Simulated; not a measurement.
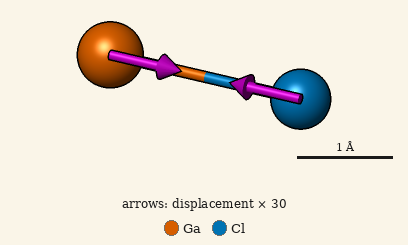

A relaxation of GaCl. The starting structure is drawn; purple arrows show the displacements, magnified 30 times. The two geometries are superimposed by the best rigid fit.

Style: ball-and-stick. Shown at a tilt.

It is one of the separated products of a reaction.

All numbers below come from RKS PBE0-D4/def2-TZVP. Set-up: force threshold 0.005 eV/Å; at most 200 steps.

Question: Describe the change and its energy.

Answer: The largest moves after the best rigid fit, 0.029 Å, are those of Ga and Cl atoms. Largest moves by element: Ga 0.029 Å, Cl 0.029 Å. Among the contacts that change: Cl–Ga 2.274 → 2.216 Å. After 3 geometry steps the energy has fallen by 0.41 kcal/mol. The largest force component goes from 0.47 to 0.0036 eV/Å. The run took 3.8 s on 2 threads of Intel Xeon Platinum 8375C @ 2.90GHz, with other jobs on the host.
